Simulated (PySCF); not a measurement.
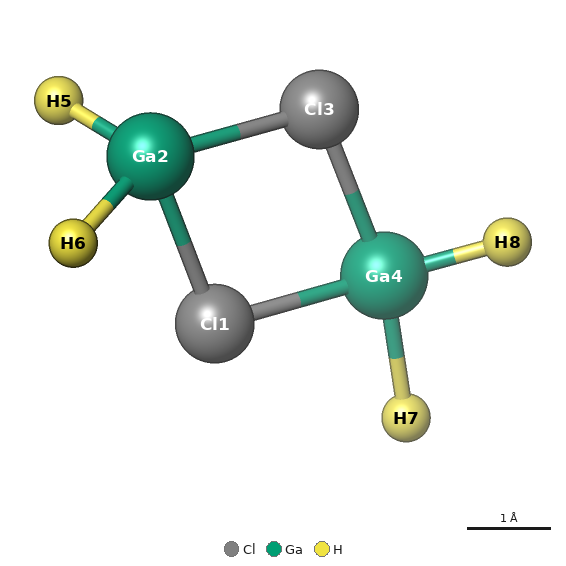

Orthographic view. Atoms fade into the background with distance from the viewer. Geometry: a frame of a GFN2-xTB molecular-dynamics simulation, not a minimum.

Write the connection table.

Cl1: Ga2, Ga4
Ga2: Cl1, Cl3, H5, H6
Cl3: Ga2, Ga4
Ga4: Cl1, Cl3, H7, H8
H5: Ga2
H6: Ga2
H7: Ga4
H8: Ga4

The PBE0/pcSseg-1 NMR shielding run behind this (8 atoms in its input) took 38 s on one thread (processor not recorded).
